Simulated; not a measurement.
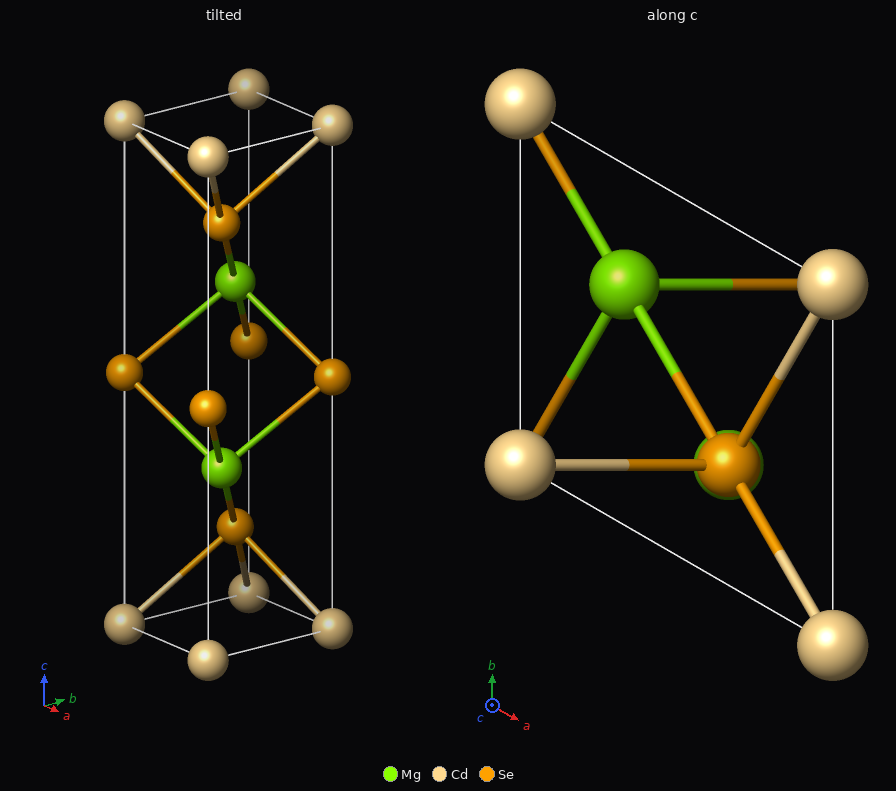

The crystal in a ball-and-stick representation, seen slightly off an axis and along the c axis. The edges of the conventional unit cell are marked.

Mg2CdSe3, space group P-3m1 (No. 164), a = 3.954 Å, b = 3.954 Å, c = 9.686 Å, α = 90.00°, β = 90.00°, γ = 120.00°. Provenance: a structure type filled with these elements by a generator (whether the compound takes this form wasn't checked). Earlier steps of the study, as a rule a relaxation of our own, may have changed the cell and positions, so they can lie some per cent off the listed ones. It was run through an electronic-structure code as a DFT input.

This one geometry was computed with an electronic-structure code (DFT, plane waves, PAW) at three levels of theory: PBE, HSE06 and r2SCAN.

Which level gives the highest pressure at this volume, and what does that say about its equilibrium volume?

Highest: PBE (0.0 GPa), which points to the largest equilibrium volume. Lowest, with the smallest volume: HSE06 (-1.6 GPa) and r2SCAN (-1.4 GPa). Levels within 0.5 GPa of each other can't be told apart.

How does the band gap change with the level of theory?

PBE: a gap of 0.88 eV, indirect; r2SCAN: a gap of 1.43 eV, indirect; HSE06: a gap of 1.72 eV, indirect.

Collect the results in a table.

| level | cutoff (eV) | k-mesh of the run's cell | gap (eV) | pressure (GPa) |
| --- | --- | --- | --- | --- |
| PBE | 420 | 12×12×4 | 0.88 | 0.0 |
| HSE06 | 420 | 6×6×2 | 1.72 | -1.6 |
| r2SCAN | 500 | 12×12×4 | 1.43 | -1.4 |

Gaps are taken on the k-mesh, the band path or extra points of each run.

Wall-clock times with 6 atoms in the input: PBE single point, 19 s; r2SCAN single point, 30 s; HSE06 single point, 3.6 min. They ran on 4 threads of Intel Xeon 6975P-C (Granite Rapids). Launch command: `dft run input.yaml --threads 4 --pin off --max-ram 8192MiB --backend cpu --events-out ev --progress --plain --runs-dir out`. This isn't a like-for-like benchmark. The hosts were shared, and the program was a development build.
